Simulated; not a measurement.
# YbBi2PO4 (element-swapped structure): how the settings move a single-point run, part 2 of 2

Question: which choices in the input matter for YbBi2PO4 (element-swapped structure)?

Reference level DFT r2SCAN, plane waves, PAW, scalar-relativistic, no spin polarisation. The steps go on from the part before.

## (5) Changing settings: occupations.width 0.001, xc rpbe

Input file input.yaml:

```yaml
crystal:
  lattice:
    - [3.760843, 0.0, 0.0]
    - [0.0, 3.760843, 0.0]
    - [0.0, 0.0, 8.70268]
  atoms:
    - { symbol: P, position: [0.0, 0.0, 0.5] }
    - { symbol: Bi, position: [0.5, 0.5, 0.7194] }
    - { symbol: Bi, position: [0.5, 0.5, 0.2806] }
    - { symbol: O, position: [0.5, 0.0, 0.847] }
    - { symbol: O, position: [0.0, 0.5, 0.847] }
    - { symbol: O, position: [0.5, 0.0, 0.153] }
    - { symbol: O, position: [0.0, 0.5, 0.153] }
    - { symbol: Yb, position: [0.0, 0.0, 0.0] }
  symmetry: { tolerance: 0.0003 }
kpoints:
  mp_grid: { grid: [5, 5, 2], shift: [0, 0, 0] }
magnetization:
  spin_polarized: false
scf:
  occupations: { method: fermi_dirac, width: 0.001 }
hamiltonian:
  pseudopotentials: { kind: paw }
  xc: rpbe
basis:
  ecutwfc: 500
output:
  forces: true
  stress: true
  eigenvalues: true
```

The run is started by

```
$ dft run input.yaml --threads 1 --pin off --max-ram 2560MiB --backend cpu --events-out ev --progress --plain --runs-dir out
```

Log:

```text
Warning: RAYON_NUM_THREADS=1 ignored (pool sized by the plan → 1); use --threads N
Engine: dft, x86_64-unknown-linux-gnu
Pseudopotentials: kind: paw
Pseudopotential: P, paw, valence charge 5, recommended cutoff 420 eV (normal), P.paw
Pseudopotential: Bi, paw, valence charge 15, recommended cutoff 420 eV (normal), Bi.paw
Pseudopotential: O, paw, valence charge 6, recommended cutoff 420 eV (normal), O.paw
Pseudopotential: Yb, paw, valence charge 24, recommended cutoff 420 eV (normal), Yb.paw
Functional definition: RPBE
  parameter kappa = 0.804
  parameter beta = 0.06672455060314922
  exchange = rpbe_x(kappa = kappa, mu = beta*pi^2/3)
  correlation = pbe_c(beta = beta)
Crystal: 8 atoms, lattice volume = 123.090 Å³
Basis set: ecut = 500 eV, 3119 PW (Γ), exchange–correlation on 60×60×128 points (8 copies of the dense FFT grid, shifted against one another)
Bands: 50, of which v1, the nominal top of the filled ones, is band 42 counted from 1 (41 counted from 0)
Symmetry: 16 space group operations
Space group: P4/mmm (ITA 123), of the structure as read, at distance tolerance 1.5e-3 Å
k-points: 12 of 50
Non-local potential: P, projectors of the file, l = 0: 2, l = 1: 2, l = 2: 2
Non-local potential: Bi, projectors of the file, l = 0: 2, l = 1: 2, l = 2: 2, l = 3: 2
Non-local potential: O, projectors of the file, l = 0: 2, l = 1: 2, l = 2: 1
Non-local potential: Yb, projectors of the file, l = 0: 3, l = 1: 2, l = 2: 2, l = 3: 3
PAW form: soft (Blöchl's): semilocal exchange-correlation on the pseudo side does not see the compensation charge
PAW frozen core: P, regenerated for the run's functional, and the local potential with it (the file was generated under x = pbe(κ = 0.804, μ = 0.2195149727645171), c = pbe(β = 0.06672455060314922))
PAW frozen core: Bi, regenerated for the run's functional, and the local potential with it (the file was generated under x = pbe(κ = 0.804, μ = 0.2195149727645171), c = pbe(β = 0.06672455060314922))
PAW frozen core: O, regenerated for the run's functional, and the local potential with it (the file was generated under x = pbe(κ = 0.804, μ = 0.2195149727645171), c = pbe(β = 0.06672455060314922))
PAW frozen core: Yb, regenerated for the run's functional, and the local potential with it (the file was generated under x = pbe(κ = 0.804, μ = 0.2195149727645171), c = pbe(β = 0.06672455060314922))
PAW one-centre angular grid: P, 110 points (default); XC on 64 Gauss nodes
PAW one-centre angular grid: Bi, 590 points (default); XC on 64 Gauss nodes
PAW one-centre angular grid: O, 110 points (default); XC on 64 Gauss nodes
PAW one-centre angular grid: Yb, 590 points (default); XC on 64 Gauss nodes
Initial density: superposition of atomic densities (neutral atoms: chi_scale 0, normalization atom), corrected by the library's trained network
Initial wavefunctions: pseudopotential atomic-orbital guess
Functional: x = rpbe, c = pbe(β = 0.06672455060314922)
SCF iter   1: F=—  HF=-41666.736397 eV  |F-HF|=—  |Δ(HF+E_count)|=         —  Δρ=3.85e-2  dr2=2.55e0  ethr=1.77e-3  ⟨swp⟩=6.8  Hψ=2510  notcnv=0
preconditioner: auto → LDOS  [insulator: Δε(μ)=0.002 eV  Ē_g=15.182 eV  σ=0.001 eV  W_gap=0.51  n_scr=38 (ndim 8)  ℏωp=30.1 eV  f_vac=0.011  D(μ)=92.36/eV (n_scr^D=3264)  ε∞_Penn≈4.9  β→1.0]
SCF iter   2: F=—  HF=-41666.783546 eV  |F-HF|=—  |Δ(HF+E_count)|=   4.71e-2  Δρ=1.66e-2  dr2=2.04e-1  ethr=1.77e-3  ⟨swp⟩=2.4  Hψ=766  notcnv=0  defer=24
SCF iter   3: F=—  HF=-41666.720931 eV  |F-HF|=—  |Δ(HF+E_count)|=   6.26e-2  Δρ=2.25e-2  dr2=8.85e-1  ethr=2.46e-4  ⟨swp⟩=2.2  Hψ=1114  notcnv=0  defer=25
automatic band count: iteration 3 solves 49 bands in place of 50: the levels show a gap, and the empty bands left out lie too high to hold charge; the band table lists the bands solved (type scf.n_extra_bands for more)
SCF iter   4: F=—  HF=-41666.754737 eV  |F-HF|=—  |Δ(HF+E_count)|=   3.38e-2  Δρ=3.95e-2  dr2=2.68e0  ethr=2.46e-4  ⟨swp⟩=6.9  Hψ=1896  notcnv=0  defer=3  recentre
automatic band count: iteration 4 solves 50 bands in place of 49: the levels no longer show a gap clear of their residuals, so the SCF keeps every band
SCF iter   5: F=—  HF=-41666.720772 eV  |F-HF|=—  |Δ(HF+E_count)|=   3.40e-2  Δρ=2.60e-2  dr2=1.21e0  ethr=2.46e-4  ⟨swp⟩=2.0  Hψ=746  notcnv=0  defer=23
SCF iter   6: F=—  HF=-41666.829747 eV  |F-HF|=—  |Δ(HF+E_count)|=   1.09e-1  Δρ=5.06e-2  dr2=5.09e0  ethr=2.46e-4  ⟨swp⟩=2.3  Hψ=1129  notcnv=0  defer=23  recentre
SCF iter   7: F=—  HF=-41666.810958 eV  |F-HF|=—  |Δ(HF+E_count)|=   1.88e-2  Δρ=4.77e-2  dr2=4.48e0  ethr=2.46e-4  ⟨swp⟩=1.2  Hψ=686  notcnv=0  defer=30
SCF iter   8: F=—  HF=-41666.727887 eV  |F-HF|=—  |Δ(HF+E_count)|=   8.31e-2  Δρ=2.54e-2  dr2=9.21e-1  ethr=2.46e-4  ⟨swp⟩=2.4  Hψ=915  notcnv=0  defer=30
SCF iter   9: F=—  HF=-41666.879454 eV  |F-HF|=—  |Δ(HF+E_count)|=   1.52e-1  Δρ=5.11e-2  dr2=5.22e0  ethr=2.46e-4  ⟨swp⟩=2.5  Hψ=915  notcnv=0  defer=33  recentre
SCF iter  10: F=—  HF=-41666.831048 eV  |F-HF|=—  |Δ(HF+E_count)|=   4.84e-2  Δρ=4.69e-2  dr2=4.27e0  ethr=2.46e-4  ⟨swp⟩=2.0  Hψ=714  notcnv=0  defer=36
SCF iter  11: F=—  HF=-41666.771858 eV  |F-HF|=—  |Δ(HF+E_count)|=   5.92e-2  Δρ=3.71e-2  dr2=2.54e0  ethr=2.46e-4  ⟨swp⟩=2.2  Hψ=632  notcnv=0  defer=36
SCF iter  12: F=—  HF=-41666.733107 eV  |F-HF|=—  |Δ(HF+E_count)|=   3.88e-2  Δρ=3.00e-2  dr2=1.83e0  ethr=2.46e-4  ⟨swp⟩=2.9  Hψ=1286  notcnv=0  defer=37
SCF iter  13: F=—  HF=-41666.734864 eV  |F-HF|=—  |Δ(HF+E_count)|=   1.76e-3  Δρ=3.47e-2  dr2=2.27e0  ethr=2.46e-4  ⟨swp⟩=2.0  Hψ=634  notcnv=0  defer=42
SCF iter  14: F=—  HF=-41666.836598 eV  |F-HF|=—  |Δ(HF+E_count)|=   1.02e-1  Δρ=5.49e-2  dr2=6.28e0  ethr=2.46e-4  ⟨swp⟩=2.8  Hψ=678  notcnv=0  defer=42  recentre
SCF iter  15: F=—  HF=-41666.714498 eV  |F-HF|=—  |Δ(HF+E_count)|=   1.22e-1  Δρ=2.07e-2  dr2=7.07e-1  ethr=2.46e-4  ⟨swp⟩=2.8  Hψ=932  notcnv=0  defer=41
SCF iter  16: F=—  HF=-41666.718715 eV  |F-HF|=—  |Δ(HF+E_count)|=   4.22e-3  Δρ=3.28e-2  dr2=1.76e0  ethr=2.46e-4  ⟨swp⟩=2.2  Hψ=639  notcnv=0  defer=36  recentre
SCF iter  17: F=—  HF=-41666.711402 eV  |F-HF|=—  |Δ(HF+E_count)|=   7.31e-3  Δρ=2.99e-2  dr2=1.47e0  ethr=2.46e-4  ⟨swp⟩=2.2  Hψ=623  notcnv=0  defer=36
SCF iter  18: F=—  HF=-41666.671786 eV  |F-HF|=—  |Δ(HF+E_count)|=   3.96e-2  Δρ=7.46e-3  dr2=9.33e-2  ethr=2.46e-4  ⟨swp⟩=2.4  Hψ=640  notcnv=0  defer=36
SCF iter  19: F=—  HF=-41666.687494 eV  |F-HF|=—  |Δ(HF+E_count)|=   1.57e-2  Δρ=2.07e-2  dr2=6.41e-1  ethr=1.12e-4  ⟨swp⟩=2.7  Hψ=1265  notcnv=0  defer=36  recentre
SCF iter  20: F=—  HF=-41666.665884 eV  |F-HF|=—  |Δ(HF+E_count)|=   2.16e-2  Δρ=1.11e-2  dr2=1.56e-1  ethr=1.12e-4  ⟨swp⟩=2.1  Hψ=595  notcnv=0  defer=37
SCF iter  21: F=—  HF=-41666.662519 eV  |F-HF|=—  |Δ(HF+E_count)|=   3.37e-3  Δρ=9.05e-3  dr2=1.10e-1  ethr=1.12e-4  ⟨swp⟩=2.4  Hψ=634  notcnv=0  defer=36
SCF iter  22: F=—  HF=-41666.659641 eV  |F-HF|=—  |Δ(HF+E_count)|=   2.88e-3  Δρ=5.29e-3  dr2=4.16e-2  ethr=1.12e-4  ⟨swp⟩=1.2  Hψ=656  notcnv=0  defer=34
SCF iter  23: F=—  HF=-41666.665038 eV  |F-HF|=—  |Δ(HF+E_count)|=   5.40e-3  Δρ=4.98e-3  dr2=2.42e-2  ethr=5.01e-5  ⟨swp⟩=2.8  Hψ=750  notcnv=0  defer=34
SCF iter  24: F=—  HF=-41666.659556 eV  |F-HF|=—  |Δ(HF+E_count)|=   5.48e-3  Δρ=5.86e-3  dr2=7.97e-2  ethr=2.92e-5  ⟨swp⟩=2.5  Hψ=895  notcnv=0  defer=40  recentre
SCF iter  25: F=—  HF=-41666.660577 eV  |F-HF|=—  |Δ(HF+E_count)|=   1.02e-3  Δρ=6.93e-3  dr2=8.60e-2  ethr=2.92e-5  ⟨swp⟩=2.8  Hψ=740  notcnv=0  defer=40
SCF iter  26: F=—  HF=-41666.658367 eV  |F-HF|=—  |Δ(HF+E_count)|=   2.21e-3  Δρ=2.94e-3  dr2=1.35e-2  ethr=2.92e-5  ⟨swp⟩=2.2  Hψ=623  notcnv=0  defer=39
SCF iter  27: F=—  HF=-41666.657198 eV  |F-HF|=—  |Δ(HF+E_count)|=   1.17e-3  Δρ=1.35e-3  dr2=3.15e-3  ethr=1.63e-5  ⟨swp⟩=2.2  Hψ=615  notcnv=0  defer=39
SCF iter  28: F=—  HF=-41666.656984 eV  |F-HF|=—  |Δ(HF+E_count)|=   2.14e-4  Δρ=2.14e-3  dr2=1.15e-2  ethr=3.80e-6  ⟨swp⟩=2.5  Hψ=691  notcnv=0  defer=39  recentre
SCF iter  29: F=—  HF=-41666.657196 eV  |F-HF|=—  |Δ(HF+E_count)|=   2.12e-4  Δρ=1.33e-3  dr2=4.67e-3  ethr=3.80e-6  ⟨swp⟩=2.2  Hψ=652  notcnv=0  defer=39
SCF iter  30: F=—  HF=-41666.657021 eV  |F-HF|=—  |Δ(HF+E_count)|=   1.75e-4  Δρ=1.41e-3  dr2=5.08e-3  ethr=3.80e-6  ⟨swp⟩=2.2  Hψ=626  notcnv=0  defer=39
SCF iter  31: F=—  HF=-41666.656974 eV  |F-HF|=—  |Δ(HF+E_count)|=   4.65e-5  Δρ=3.22e-4  dr2=2.18e-4  ethr=3.80e-6  ⟨swp⟩=1.0  Hψ=561  notcnv=0  defer=39
SCF iter  32: F=—  HF=-41666.656999 eV  |F-HF|=—  |Δ(HF+E_count)|=   2.43e-5  Δρ=7.68e-4  dr2=1.59e-3  ethr=2.62e-7  ⟨swp⟩=2.0  Hψ=594  notcnv=0  defer=39
SCF iter  33: F=—  HF=-41666.656985 eV  |F-HF|=—  |Δ(HF+E_count)|=   1.33e-5  Δρ=2.65e-4  dr2=2.05e-4  ethr=2.62e-7  ⟨swp⟩=1.1  Hψ=562  notcnv=0  defer=39
SCF iter  34: F=—  HF=-41666.656979 eV  |F-HF|=—  |Δ(HF+E_count)|=   5.90e-6  Δρ=1.34e-4  dr2=5.42e-5  ethr=2.47e-7  ⟨swp⟩=1.2  Hψ=564  notcnv=0  defer=39
SCF iter  35: F=—  HF=-41666.657000 eV  |F-HF|=—  |Δ(HF+E_count)|=   2.09e-5  Δρ=3.09e-4  dr2=2.79e-4  ethr=6.53e-8  ⟨swp⟩=1.7  Hψ=573  notcnv=0  defer=39
SCF iter  36: F=—  HF=-41666.656998 eV  |F-HF|=—  |Δ(HF+E_count)|=   2.48e-6  Δρ=1.49e-4  dr2=6.69e-5  ethr=6.53e-8  ⟨swp⟩=1.0  Hψ=561  notcnv=0  defer=39
SCF iter  37: F=—  HF=-41666.656997 eV  |F-HF|=—  |Δ(HF+E_count)|=   6.49e-7  Δρ=4.11e-5  dr2=5.92e-6  ethr=6.53e-8  ⟨swp⟩=1.0  Hψ=561  notcnv=0  defer=39
SCF iter  38: F=—  HF=-41666.656997 eV  |F-HF|=—  |Δ(HF+E_count)|=   6.24e-8  Δρ=2.22e-5  dr2=1.74e-6  ethr=7.13e-9  ⟨swp⟩=1.0  Hψ=561  notcnv=0  defer=39
SCF iter  39: F=—  HF=-41666.656997 eV  |F-HF|=—  |Δ(HF+E_count)|=   1.26e-8  Δρ=6.70e-6  dr2=1.35e-7  ethr=2.10e-9  ⟨swp⟩=1.0  Hψ=561  notcnv=0  defer=39
SCF iter  40: F=—  HF=-41666.656997 eV  |F-HF|=—  |Δ(HF+E_count)|=   8.39e-9  Δρ=1.08e-5  dr2=3.20e-7  ethr=1.20e-10  ⟨swp⟩=12.1  Hψ=2910  notcnv=0
SCF iter  41: F=-41666.656997 eV  HF=-41666.656997 eV  |F-HF|=5.85e-9  |Δ(HF+E_count)|=  1.46e-10  Δρ=2.60e-6  dr2=1.03e-8  ethr=1.20e-10  ⟨swp⟩=3.2  Hψ=2088  notcnv=0
SCF 1 converged in 41 iterations: F = -41666.656997 eV  dr2 = 1.03e-8
SCF converged after 41 iterations
Free energy (F): -41666.656997 eV
Harris-Foulkes:  -41666.656997 eV  (|F-HF|=5.85e-9)
Internal energy: -41666.656855 eV  (E = F + TS)
E sigma→0 (E₀):  -41666.656926 eV
Entropy (-TS):   -0.000142 eV (-0.018 meV/atom)
Fermi energy:    11.546688 eV
--- Per-component energies (eV) ---
  E_band       = -21.129046
  E_kinetic    = 1750.554338
  E_local      = -13212.596325  (includes V_loc(G=0)·N_el)
  E_nonlocal   = 1868.222625
  E_hartree    = 5545.092135
  E_xc         = -832.947457
  E_vxc        = -940.684819  (∫ρ·V_xc dr)
  E_paw        = -29918.637703  (= ΣΔE_a)
  E_vpaw       = -576.805788  (= ΣTr[D̂ρ^β])
  E_aug_tail   = 0.003738  (compensation charges beyond the density's cutoff)
  E_ewald      = -6866.203795
  E_core_change = -0.144411  (= ΣΔE_core)
  E_smearing   = -0.000142  (= −TS)
  E_closure    = -0.000000  (closes the sum)
  Σ components = -41666.656997   (vs F -41666.656997, Δ=0.00e0)
--- Forces (eV/Å), atoms counted from 1 ---
  atom   1  P      0.00000000     0.00000000     0.00000000
  atom   2  Bi     0.00000000     0.00000000    -1.77381012
  atom   3  Bi     0.00000000     0.00000000     1.77381012
  atom   4  O      0.00000000     0.00000000     0.34174466
  atom   5  O      0.00000000     0.00000000     0.34174466
  atom   6  O      0.00000000     0.00000000    -0.34174466
  atom   7  O      0.00000000     0.00000000    -0.34174466
  atom   8  Yb     0.00000000     0.00000000     0.00000000
  max |Σ_I F_I| component: 1.11e-16 eV/Å
--- Stress (GPa, compression-positive) ---
       11.662723       0.000000       0.000000
        0.000000      11.662723       0.000000
        0.000000       0.000000      15.819132
  P = ⅓ Tr σ = 13.0482 GPa (130.482 kbar)
--- Band table (eV; the first three rows and the last of 12) ---
  k-point 0: bands = ["-39.1118", "-11.6883", "-11.3565", "-11.3487", "-11.2506", "-11.2506", "-11.1065", "-11.0800", "-11.0800", "-11.0716", "-11.0450", "-11.0450", "-10.9792", "-10.9784", "-7.9470", "-6.9589", "-5.4259", "-5.0500", "0.3995", "2.6627", "4.1419", "6.2390", "6.2390", "6.5306", "6.5306", "7.9241", "8.3576", "9.4855", "9.4855", "9.5705", "9.7524", "9.7524", "10.0998", "11.1323", "11.1635", "11.1635", "11.1748", "11.3959", "11.5101", "11.5101", "11.5777", "11.5777", "11.6234", "12.9874", "16.0205", "16.5358", "16.5358", "16.9489", "17.0990", "18.3096"]
  k-point 1: bands = ["-39.1118", "-11.6884", "-11.3554", "-11.3498", "-11.2491", "-11.2491", "-11.0987", "-11.0881", "-11.0881", "-11.0798", "-11.0385", "-11.0385", "-10.9792", "-10.9784", "-7.9359", "-6.9747", "-5.4258", "-5.0501", "0.5691", "2.1770", "4.5880", "6.1964", "6.1964", "6.5839", "6.5839", "7.9286", "8.2513", "9.4692", "9.4692", "9.5615", "9.7536", "9.7536", "10.0637", "11.0640", "11.1323", "11.1821", "11.1821", "11.3920", "11.4986", "11.5134", "11.5134", "11.5465", "11.5465", "13.5282", "15.3525", "16.5987", "16.5987", "17.0563", "17.6414", "18.2640"]
  k-point 2: bands = ["-39.1097", "-11.6610", "-11.5079", "-11.3145", "-11.2375", "-11.2280", "-11.1474", "-11.0800", "-11.0787", "-11.0714", "-11.0581", "-11.0515", "-10.9868", "-10.9804", "-7.5521", "-6.8604", "-5.4833", "-5.2505", "0.6877", "2.5147", "3.5581", "6.3181", "6.4319", "6.4895", "6.6720", "7.9309", "8.2857", "9.1196", "9.1248", "9.1741", "9.4041", "9.5245", "10.1667", "10.9697", "11.1592", "11.1723", "11.1941", "11.2657", "11.4277", "11.4357", "11.4710", "11.6968", "11.7664", "14.5424", "15.3423", "16.7066", "16.8759", "17.4513", "17.4550", "17.9408"]
  k-point 11: bands = ["-39.1009", "-11.8079", "-11.7981", "-11.4157", "-11.2624", "-11.1736", "-11.0851", "-11.0670", "-11.0488", "-11.0245", "-11.0220", "-11.0207", "-11.0170", "-10.9856", "-6.2020", "-5.9813", "-5.8942", "-5.6103", "0.6286", "0.6494", "2.9782", "6.5623", "6.6472", "6.7464", "7.2382", "7.4459", "7.7855", "8.5751", "8.5873", "9.6013", "9.6124", "9.9134", "9.9361", "10.0538", "10.2270", "11.0556", "11.1443", "11.1746", "11.2048", "11.2745", "11.3234", "11.3284", "11.6829", "14.6708", "14.9273", "15.7280", "17.1212", "17.5522", "17.8106", "18.4581"]
```

Run time: 12 s. Hardware: 1 thread of Intel Xeon 6975P-C (Granite Rapids), shared host; peak memory 0.57 GiB.

A change of functional puts the total energy on another scale; the pressure goes from 6.1 to 13.0 GPa and the largest force goes from 1.00 to 1.77 eV/Å. The smearing changed too.

## (6) A run with other settings

Input file input.yaml:

```yaml
crystal:
  lattice:
    - [3.760843, 0.0, 0.0]
    - [0.0, 3.760843, 0.0]
    - [0.0, 0.0, 8.70268]
  atoms:
    - { symbol: P, position: [0.0, 0.0, 0.5] }
    - { symbol: Bi, position: [0.5, 0.5, 0.7194] }
    - { symbol: Bi, position: [0.5, 0.5, 0.2806] }
    - { symbol: O, position: [0.5, 0.0, 0.847] }
    - { symbol: O, position: [0.0, 0.5, 0.847] }
    - { symbol: O, position: [0.5, 0.0, 0.153] }
    - { symbol: O, position: [0.0, 0.5, 0.153] }
    - { symbol: Yb, position: [0.0, 0.0, 0.0] }
  symmetry: { tolerance: 0.0003 }
kpoints:
  mp_grid: { grid: [5, 5, 2], shift: [0, 0, 0] }
magnetization:
  spin_polarized: false
scf:
  occupations: { method: fermi_dirac, width: 0.1491 }
  max_iter: 60
hamiltonian:
  pseudopotentials: { kind: paw }
  xc: r2scan
basis:
  ecutwfc: "120 eV"
output:
  forces: true
  stress: true
  eigenvalues: true
```

The run is started by

```
$ dft run input.yaml --threads 1 --pin off --max-ram 2560MiB --backend cpu --events-out ev --progress --plain --runs-dir out
```

Log, shortened:

```text
Warning: basis.ecutwfc = 120 eV is below the records' recommended 500 eV, and the density's cutoff is lower with it unless basis.ecutrho_ratio is high enough to keep the records' density cutoff: compare with a run at a higher cutoff
Warning: RAYON_NUM_THREADS=1 ignored (pool sized by the plan → 1); use --threads N
band count auto-derived: 51, from the close of a first SCF at 50 (N_el = 83.0; filled up to band 42; 50 by the electrons, moments and atoms)
[...]
Pseudopotentials: kind: paw
Pseudopotential: P, paw, valence charge 5, recommended cutoff 500 eV (meta_gga), P.paw
Pseudopotential: Bi, paw, valence charge 15, recommended cutoff 500 eV (meta_gga), Bi.paw
Pseudopotential: O, paw, valence charge 6, recommended cutoff 500 eV (meta_gga), O.paw
Pseudopotential: Yb, paw, valence charge 24, recommended cutoff 500 eV (meta_gga), Yb.paw
Functional definition: r2SCAN
[...]
Crystal: 8 atoms, lattice volume = 123.090 Å³
[...]
  atom   2  Bi     0.00000000     0.00000000    -9.04867745
  atom   3  Bi     0.00000000     0.00000000     9.04867745
  atom   4  O      0.00000000     0.00000000    -4.59333888
  atom   5  O      0.00000000     0.00000000    -4.59333888
  atom   6  O      0.00000000     0.00000000     4.59333888
  atom   7  O      0.00000000     0.00000000     4.59333888
  atom   8  Yb     0.00000000     0.00000000     0.00000000
[...]
--- Band table (eV; the first three rows and the last of 12) ---
[...]
SCF iter   2: F=-40909.249649 eV  HF=-40909.249649 eV  |F-HF|=7.28e-11  |Δ(HF+E_count)|=  2.62e-10  Δρ=6.56e-7  dr2=5.41e-10  dr2_τ=2.67e-11  ethr=4.12e-12  ⟨swp⟩=4.7  Hψ=1524  notcnv=0
[...]
SCF converged after 14 iterations (12 of them on 50 bands)
Free energy (F): -40909.249649 eV
[...]
E sigma→0 (E₀):  -40909.089138 eV
Entropy (-TS):   -0.321021 eV (-40.128 meV/atom)
Fermi energy:    11.830215 eV
[...]
--- Forces (eV/Å), atoms counted from 1 ---
[...]
--- Stress (GPa, compression-positive) ---
       26.185673       0.000000       0.000000
        0.000000      26.185673       0.000000
        0.000000       0.000000      33.772986
  P = ⅓ Tr σ = 28.7148 GPa (287.148 kbar)
--- Band table (eV; the first three rows and the last of 12) ---
[...]
```

It took 3 s on 1 thread of Intel Xeon 6975P-C (Granite Rapids), shared host; peak memory 0.47 GiB.

## (7) A look at that input

This run ends as converged, with warnings (cutoff below recommended). It gives a pressure of 29 GPa and a largest force of 9.0 eV/Å, far from the sound run.

Look at the input: basis.ecutwfc is 120 eV. The cutoff lies far under what these potentials need. The potentials' recommended cutoff is 500 eV.

The way back: set basis.ecutwfc to 500.

Changing the cutoff moves the energy by +94.19 eV/atom, and the pressure goes from 6.1 to 28.7 GPa and the largest force goes from 1.00 to 9.05 eV/Å. The lower cutoff gives the higher energy: the smaller basis describes the state less well. The log warns that the cutoff is under what these potentials recommend, so the shift is basis error.

## (8) Side by side

The summary covers parts 1 to 2.

| run | ending | energy change | pressure (GPa) | gap (eV) | force (eV/Å) | cycles | time |
| --- | --- | --- | --- | --- | --- | --- | --- |
| reference | converged | 0 | 6.1 | 0.00 | 1.00 | 19 | 22 s |
| 1: mixing.algorithm msr1, mixing.beta 0.7, mixing.ndim 16, n_extra_bands 8 | converged | 0.0 meV/atom | 6.1 | 0.00 | 1.00 | 15 | 11 s |
| 2: pseudopotentials.source jth | converged | not comparable | 9.4 | 0.00 | 1.15 | 22 | 18 s |
| 3: occupations.width 0.001, xc rpbe | converged | not comparable | 13.0 | 0.00 | 1.77 | 41 | 12 s |
| 4: ecutwfc 120 eV | converged | +94.19 eV/atom | 28.7 | 0.00 | 9.05 | 14 | 3 s |

Times don't compare one to one where runs were asked for different outputs or read a saved state (see the inputs); cycles may leave out searches for a lower state.

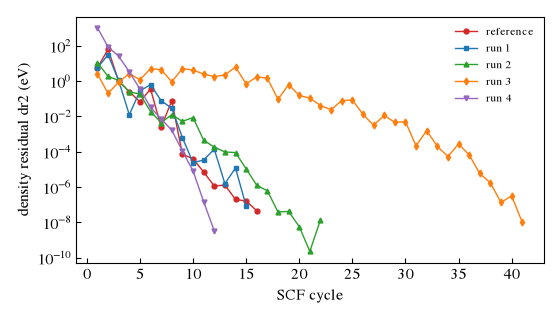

Residual by cycle in the longest SCF loop of each run; runs are numbered as in the table.

Of the converged runs whose energies compare with the reference's, «ecutwfc 120 eV» moves the energy most (+94.19 eV/atom) and «mixing.algorithm msr1, mixing.beta 0.7, mixing.ndim 16, n_extra_bands 8» least (0.0 meV/atom). Runs 2 and 4 ran under the cutoff that the potentials recommend, as the log warns, so basis error is mixed into their values, and swamps them where the cutoff is far short. Of the variants the dearest is «pseudopotentials.source jth» (18 s), the cheapest «ecutwfc 120 eV» (3 s), on a shared host.

The reference is no final answer either: it has no spin polarisation, so a magnetic state may lie lower; its f shells have neither a U nor exact exchange and are poorly placed; its mesh is coarse for a cell with so small a gap or none; the structure is made up and not relaxed.
